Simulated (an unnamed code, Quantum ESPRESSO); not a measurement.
# 2H-WSe2, 3 layers, AA' stacking against a metal electrode: the electrode's level over the Fermi level at a withheld member of a series

Method. Quantum ESPRESSO 7.5, PBE, GBRV ultrasoft. The slab is relaxed neutral under PBE-D3(BJ), then held. ESM with bc3: vacuum below and a metal electrode about 6 Å above the top atoms. Fermi-Dirac smearing of 0.004 Ry and a dense mesh. Charges are set per cell from the starting area. The series steps the charge of the slab (positive: electrons removed).

| charge of the slab | electrode's level over the Fermi level (eV) |
| --- | --- |
| 1 ×10¹³ e/cm² | 5.922 |
| 2 ×10¹³ e/cm² | 7.032 |
| 3 ×10¹³ e/cm² | 8.114 |
| 4.5 ×10¹³ e/cm² | 9.721 |
| 6 ×10¹³ e/cm² | 11.321 |
| 7 ×10¹³ e/cm² | 12.387 |

One more run was made and is withheld. What is the electrode's level over the Fermi level at 8 ×10¹³ e/cm²?

**Worked estimate.** The rows at 6 ×10¹³ e/cm² and 7 ×10¹³ e/cm² give a slope of (12.387 − (11.321))/(7 − (6)) = 1.066, so a straight line gives 13.453 eV. A parabola through these and the row at 4.5 ×10¹³ e/cm² gives 13.452 eV.

**Check.** 13.455 eV. The line misses by −0.002 and the parabola by −0.003 eV. Both misses are under 5 % of the step from the nearer row.

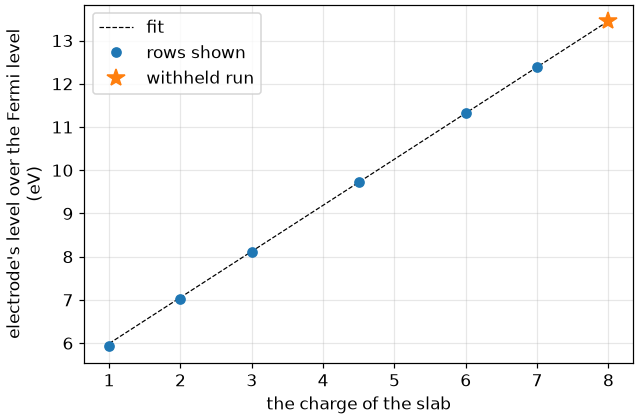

The rows shown, the fit and the withheld run.

**Limits.** Vacuum fills the gap; ions don't answer the charge; added electrons can spill towards the electrode at the most negative charges. Charges count on the starting cell, which the relaxation changed by some per cent. Members without a usable value, or on the other side of zero field or charge, are not listed.

Measured cost of this study's runs, whether or not they are used above (Quantum ESPRESSO's pw.x, SCF, PBE, WSe2, 9 atoms, k-mesh 24×24×1, cutoff 40 Ry): 10 runs, 3.1 to 5.5 min each, on 16 MPI ranks of Arm Neoverse V1, shared host.
